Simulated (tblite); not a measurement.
# C5H8SSi: the cost of one run

Computed with tblite 0.8.0 and PySCF 2.14.0, with density-fitted response routines of our own, on a single molecule in the gas phase. Atoms are numbered from 0 throughout.

### 1 Starting geometry

15 atoms, charge 0, multiplicity 1; geometry from: force field or distance geometry start.

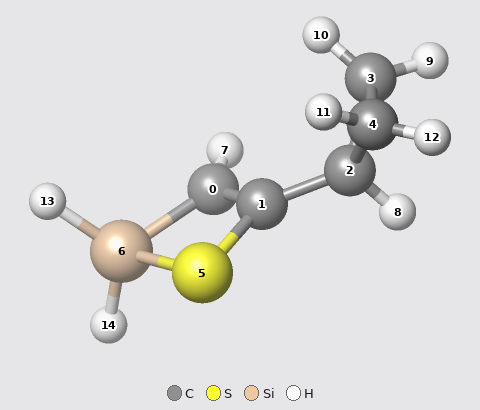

The starting geometry (carbon grey, sulfur yellow, silicon light orange, hydrogen white), atoms numbered.

### 2 Relaxing the molecule with GFN2-xTB

The job: settings as JSON, then the geometry in Å.

```
{"job": {"kind": "relax", "xc": "GFN2-xTB", "basis": "xTB"}, "charge": 0, "multiplicity": 1}
C      1.421300     0.071300     0.794100
C      0.490300    -0.406100    -0.091900
C     -1.027300    -0.524700     0.136300
C     -1.895900     0.654600     0.544600
C     -2.040200     0.073200    -0.817500
S      1.440700    -0.900500    -1.501600
Si     2.942400    -0.138000    -0.233800
H      1.290000     0.483300     1.799600
H     -1.302600    -1.489700     0.557000
H     -2.690800     0.458300     1.273200
H     -1.431900     1.618900     0.647100
H     -1.668900     0.653500    -1.658000
H     -2.930900    -0.504200    -1.040100
H      3.535400     1.132800    -0.712000
H      3.863900    -1.174700     0.280800
```

Started as:

```sh
$ OMP_NUM_THREADS=1 python probes_run.py task.json out
```

The driver reads the jobs from task.json and runs them one after another.

Q: Estimate the wall time of this first job on 1 thread of Arm Neoverse N1, shared host.

About 1.5 s.
